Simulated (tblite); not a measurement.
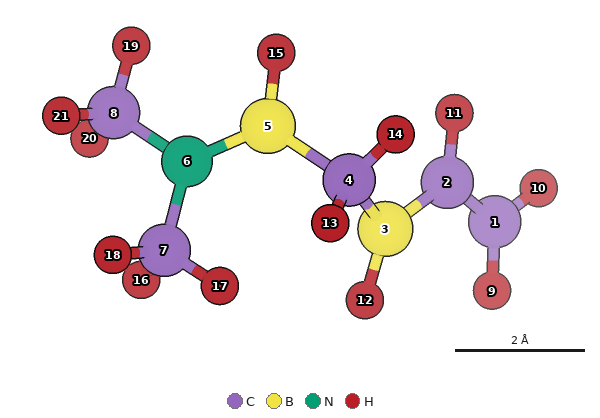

Figure 1. The structure as given in the input (ball-and-stick view, seen at a tilt; atoms are numbered from 1 in the order of the input). Bond lengths as drawn: B–C 1.55 to 1.60 Å, B–H 1.17 to 1.18 Å, B–N 1.38 Å, C–C 1.33 Å, C–H 1.08 to 1.10 Å and C–N 1.45 Å.

**Frequency calculation, with input and output: C5H13B2N**

System: C5H13B2N, SMILES C=CBCBN(C)C.
Method: GFN2-xTB harmonic vibrations, gas phase (tblite 0.8.0).

It belongs to a series of runs on one base structure; here: constitutional isomer.

**Input file**
```
{"job": {"kind": "ir", "xc": "GFN2-xTB", "basis": "xTB"}, "charge": 0, "multiplicity": 1}
C      3.652473    -0.209656    -1.284414
C      2.693109     0.141217    -0.429697
B      1.495813    -0.763678    -0.034116
C      0.615690    -0.392707     1.204152
B     -0.455903     0.684358     0.693259
N     -1.623663     0.335786     0.038887
C     -2.030681    -1.007640    -0.305875
C     -2.595230     1.305976    -0.415371
H      3.645090    -1.172661    -1.771587
H      4.490670     0.428006    -1.526717
H      2.779946     1.120250     0.032438
H      1.249059    -1.703850    -0.695512
H      0.110633    -1.256342     1.636488
H      1.203306     0.078044     1.991874
H     -0.255136     1.828802     0.867192
H     -2.124003    -1.110274    -1.392000
H     -1.297565    -1.724361     0.047637
H     -3.004179    -1.238460     0.140681
H     -2.284784     2.307293    -0.130524
H     -2.696397     1.265405    -1.505117
H     -3.577167     1.101434     0.024418
```

The first line tells a small driver script what to run in tblite; the rest is the geometry in Å.

Run as:
```bash
OMP_NUM_THREADS=1 python <driver script> task.json out
```

**What the program printed**
```
mode    cm-1     km/mol
  1      37.2      1.17
  2      60.4      0.09
  3      69.3      0.79
  4     111.3      0.35
  5     158.0      0.36
  6     171.1      1.14
  7     207.1      0.21
  8     244.5      3.12
  9     293.8      0.77
 10     358.8      4.71
 11     392.5      2.64
 12     420.0      1.06
 13     467.6      0.45
 14     496.6      1.63
 15     698.4     11.33
 16     761.6     84.27
 17     792.1     15.90
 18     819.7     18.58
 19     911.5     10.92
 20     926.4      9.08
 21     935.8      7.67
 22     988.7     60.64
 23    1039.1     29.51
 24    1041.2     11.48
 25    1047.9     13.19
 26    1068.4      3.01
 27    1086.7     13.64
 28    1090.1     10.34
 29    1103.9    292.14
 30    1139.5      1.55
 31    1161.1    215.10
 32    1184.5     81.78
 33    1222.1     53.91
 34    1303.1     18.71
 35    1408.7      1.75
 36    1415.7     22.24
 37    1420.1      8.15
 38    1462.6    101.47
 39    1473.3      2.20
 40    1484.6      8.46
 41    1486.7      7.69
 42    1501.7     12.39
 43    1524.1     89.87
 44    1647.5     46.27
 45    2584.7    135.46
 46    2586.9    188.39
 47    2921.1     96.08
 48    2922.6      2.31
 49    2944.4     18.47
 50    2951.6    118.50
 51    2981.9     64.64
 52    2993.4     39.04
 53    3014.8     58.36
 54    3050.1     26.98
 55    3063.3     55.97
 56    3076.1     14.20
 57    3091.2     60.88
```

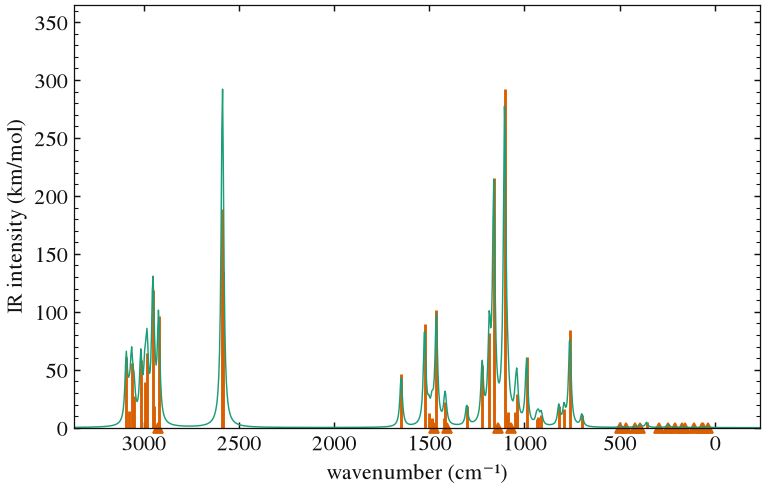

Figure 2. Harmonic infrared spectrum, unscaled: sticks (degenerate modes added up, dark ones marked on the axis) with a Lorentzian envelope of 16 cm⁻¹ full width, scaled to the tallest stick. 57 modes from 37 to 3091 cm⁻¹, none imaginary. The strongest line is at 1104 cm⁻¹ (292 km/mol).

**Key numbers**

| quantity | value |
| --- | --- |
| outcome | converged |
| total energy | −617.7786 eV |
| zero-point energy | 109.8150 kcal/mol |
| hardware | 1 CPU thread, shared host |
| peak memory | 0.18 GiB |

The GFN2-xTB harmonic vibrations run behind this (21 atoms in its input) needed 0.42 s of wall time on one thread of AMD EPYC 9R45. The machine was shared with other jobs.
